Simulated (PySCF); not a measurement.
**C₅H₁₀O₂Si (SMILES C=CC[SiH]1OCCO1): density, localisation and related maps**

| atom | x (Å) | y (Å) | z (Å) |
| --- | --- | --- | --- |
| C | 3.0858 | 0.7749 | 0.2118 |
| C | 2.4406 | -0.3007 | -0.1999 |
| C | 1.3622 | -0.3009 | -1.2249 |
| Si | -0.2874 | -0.8268 | -0.4611 |
| O | -0.8510 | 0.2632 | 0.6259 |
| C | -2.2161 | 0.4956 | 0.4411 |
| C | -2.5909 | 0.0609 | -0.9937 |
| O | -1.5577 | -0.7322 | -1.4989 |
| H | 2.8702 | 1.7510 | -0.1909 |
| H | 3.8506 | 0.7295 | 0.9680 |
| H | 2.6703 | -1.2698 | 0.2222 |
| H | 1.6072 | -1.0237 | -2.0028 |
| H | 1.2943 | 0.6830 | -1.6904 |
| H | -0.2647 | -2.1709 | 0.1172 |
| H | -2.4153 | 1.5562 | 0.6089 |
| H | -2.7769 | -0.0943 | 1.1727 |
| H | -2.7119 | 0.9293 | -1.6485 |
| H | -3.5181 | -0.5178 | -0.9978 |

Geometry: GFN2-xTB.

Level of theory: PBE0/pcSseg-1, SCF density, gas phase, non-relativistic (PySCF).

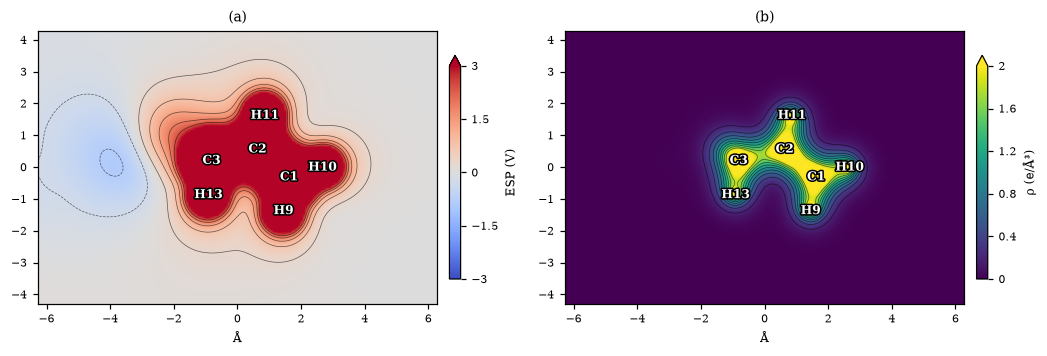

Figure 1. (a) molecular electrostatic potential; (b) total electron density on the plane of atoms C1, C2 and H11.

### Read the bonding off the picture.

Atoms in the plane: C and H. C–C (1.32 Å): the density is about 2.3 e/Å³ at the midpoint. C–H (1.08 Å): ρ at the midpoint is about 2 e/Å³. C–C (1.49 Å): the density is about 1.7 e/Å³ at the midpoint. In this plane, outside the dense part of the molecule, the potential is most negative (−0.9 V) near O8, which lies off the plane.

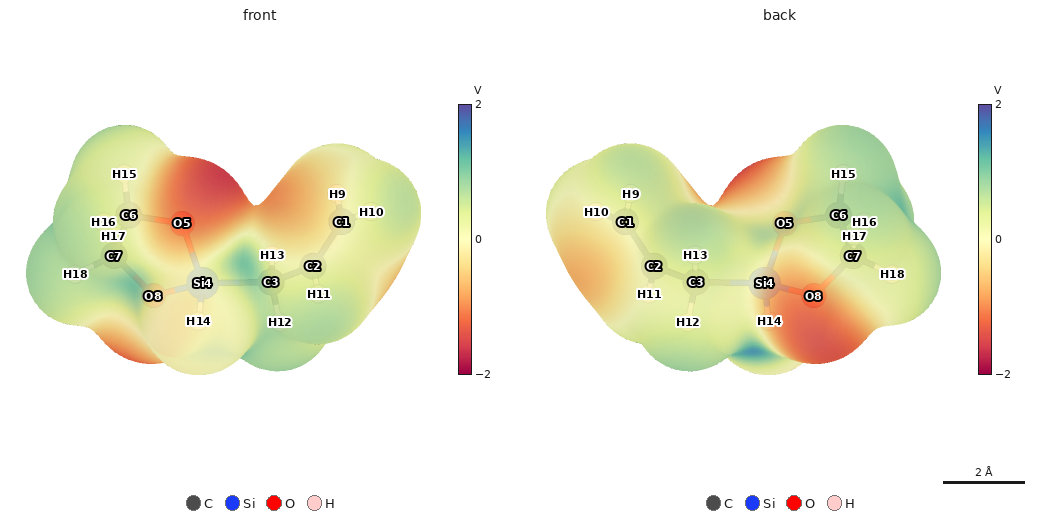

Figure 2. The molecular electrostatic potential painted on the density surface at 0.002 e/bohr³, seen from the front and from behind; red is negative and blue positive.

### Describe the electrostatic potential map.

The most negative region (about −1.6 V) lies over O5, the most positive (about +1.3 V) over Si4. O5 is a likely acceptor of a hydrogen bond.

### What dipole moment does the calculation give?

Its dipole moment is 0.93 D.

Cost: the PBE0/pcSseg-1 NMR shielding run behind this (18 atoms in its input) needed 30 s on one thread of Arm Neoverse V2, with a peak memory of 0.85 GiB. The host was shared with other jobs.
